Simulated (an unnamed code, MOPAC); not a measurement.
# A small benchmark: atomisation enthalpy at 298 K

8 molecules holding Si, Ge, B, Al, Ga, P or As; the atomisation enthalpy at 298 K in kJ/mol, computed less measured. Shapes, held fixed at every level: PBE0-D4/def2-TZVP. Thermal terms are harmonic and unscaled (PBE0-D4/def2-TZVP); the spin-orbit lowering of the free atoms is taken from their spectra. Programs: unnamed code, MOPAC 23.2.5. Measured values: CRC Handbook of Chemistry and Physics, NIST-JANAF tables.

Levels: A = PM3; B = HF/def2-SVP; C = r2SCAN-D4/def2-TZVPP; D = wB97X-V/def2-TZVPP; E = B2PLYP/def2-TZVPP.

```csv
molecule,from tabulated heats,A,B,C,D,E
AsH3 (arsine),890,+13,-313,-11,+9,-17
BBrCl2 (bromodichloroborane),1262,-74,-306,+39,+3,-21
B(OH)O (oxoborinic acid),1847,+4,-559,-2,-26,-20
SiCl4 (silicon tetrachloride),1598,-9,-473,+20,+8,-57
SiH3Cl (chlorosilane),1367,-27,-336,-3,+10,-22
SiH3I (SMILES [SiH3]I),1213,-19,-320,+3,+14,-16
Si(CH3)F3 (methyltrifluorosilane),3292,+25,-851,+36,+30,-2
SiH3(SiH3) (disilane),2128,+4,-499,+12,+41,-14
```

Sum up the errors.


```tsv
level	kind	mean error	mean absolute error	worst case
PM3	semi-empirical	-10.4	21.9	BBrCl2
HF/def2-SVP	Hartree–Fock	-457.1	457.1	Si(CH3)F3
r2SCAN-D4/def2-TZVPP	meta-GGA	+11.8	15.8	BBrCl2
wB97X-V/def2-TZVPP	range-separated hybrid	+11.1	17.6	SiH3(SiH3)
B2PLYP/def2-TZVPP	double hybrid	-21.1	21.1	SiCl4
```

On this set r2SCAN-D4/def2-TZVPP has the smallest mean absolute error and HF/def2-SVP the largest. HF/def2-SVP is too low in 8 of 8; wB97X-V/def2-TZVPP is too high in 7 of 8; B2PLYP/def2-TZVPP is too low in 8 of 8. The heats of SiH3Cl come from older tables and can be uncertain by 10 kJ/mol or more. The molecules' own spin-orbit binding is left out, so errors for heavy halides read too negative. The tabulated values of BBrCl2, B(OH)O, SiH3I, Si(CH3)F3, SiH3(SiH3) are in doubt (older tables, estimates, or at odds with other calculations) and kept here. Over the 3 molecules whose values aren't doubted the mean absolute errors are A 16.3; B 374.0; C 11.3; D 9.0; E 32.0. The smallest two are near a tie. For HF/def2-SVP the error grows with the size of the molecule. Hartree–Fock lacks correlation and underbinds. NDDO methods were fitted to heats of formation, often of these very molecules. For atoms past krypton def2 sets carry core potentials with scalar relativity. Relativity is left out for As, Br. Outer-core shells of As, Br, I are correlated, in sets that cover them unevenly. The set is small.

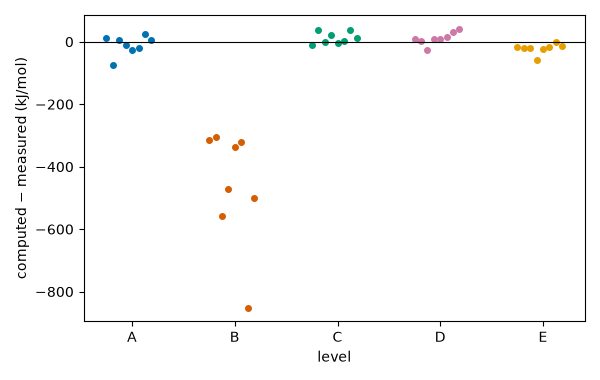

Errors of each level, one point a molecule.

Timing: timed runs behind this (inputs of 4 to 8 atoms), wall time on various AMD EPYC, Arm Neoverse and Intel Xeon processors (where recorded). Among them: r2SCAN-D4/def2-TZVPP single point in the unnamed code (8 runs), 0.65 to 8 s each on 2 threads; wB97X-V/def2-TZVPP single point in the unnamed code (8 runs), 0.8 to 8.5 s each on 2 threads; PBE0-D4/def2-TZVP vibrational analysis in the unnamed code (8 runs), 4.7 to 97 s each on 2 threads. Some hosts were shared, and the unnamed code was a development build.
